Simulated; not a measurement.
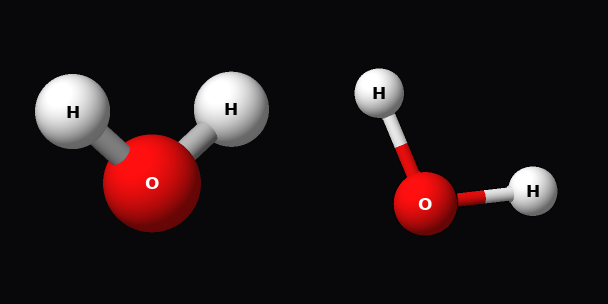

Two views of one molecule.

The geometry was computed by an optimisation with PBE0-D4/def2-TZVP.

What does the picture show?

Formula H₂O. This geometry has C2v symmetry. Coordination: 1 O bent.

The parts below concern this one geometry. Atoms keep their numbers from picture to picture.

### Dipole moment

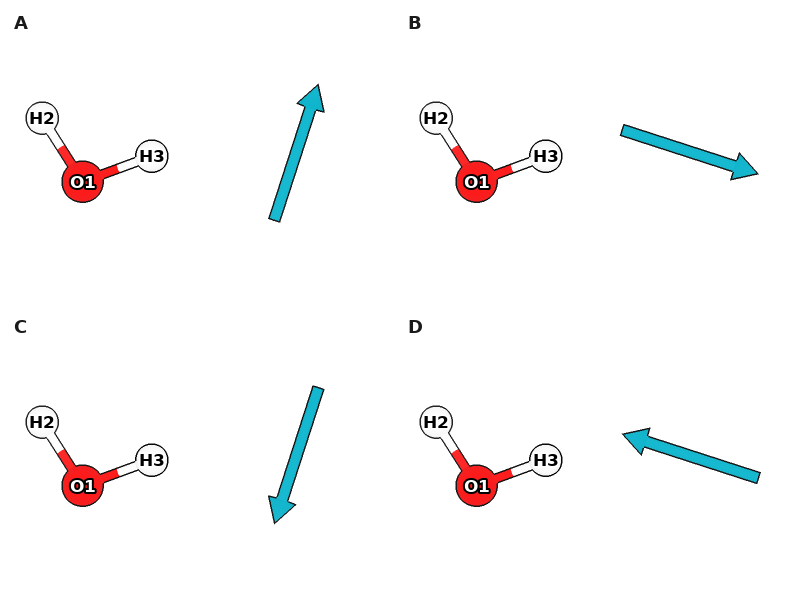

The same molecule four times, each with an arrow. Method: RKS PBE0-D4/def2-TZVP.

Which arrow points along the dipole moment, from the negative to the positive end?

A. The dipole moment is 2.07 D; it points from the side of O1 to the side of H2, H3 (the outermost atoms at the two ends).

### Vibrations

Harmonic vibrations computed with RKS PBE0-D4/def2-TZVP at a stationary point of the same level.

How many vibrational modes are there, and where do they lie?

3 modes: 1623, 3851, 3959 cm⁻¹.

### Charges

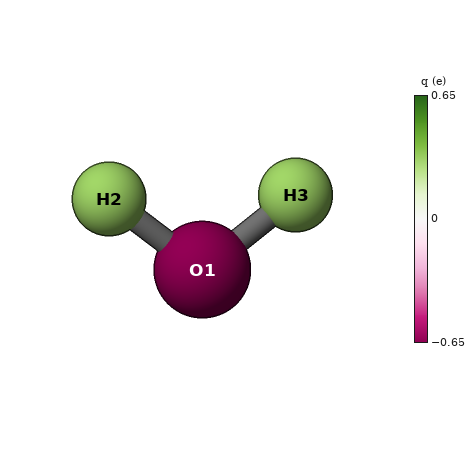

Atoms are coloured by their Mulliken charges. Properties computed with RKS PBE0-D4/def2-TZVP.

List the Mulliken charges.

```tsv
atom	value (e)
O1	−0.65
H2	0.32
H3	0.32
```

Mulliken values depend strongly on the basis set and can even reverse the polarity of a bond.

Wall-clock times with 3 atoms in the input: PBE0-D4/def2-TZVP vibrational analysis, 0.65 s; PBE0-D4/def2-TZVP relaxation, 0.7 s. They ran on 4 threads of Arm Neoverse V1. Launch command: `dft run in.yaml --threads 4 --pin off --events-out ev --progress --plain --max-ram 9574MiB`. This isn't a like-for-like benchmark. The hosts were shared with other jobs. The program was a development build.
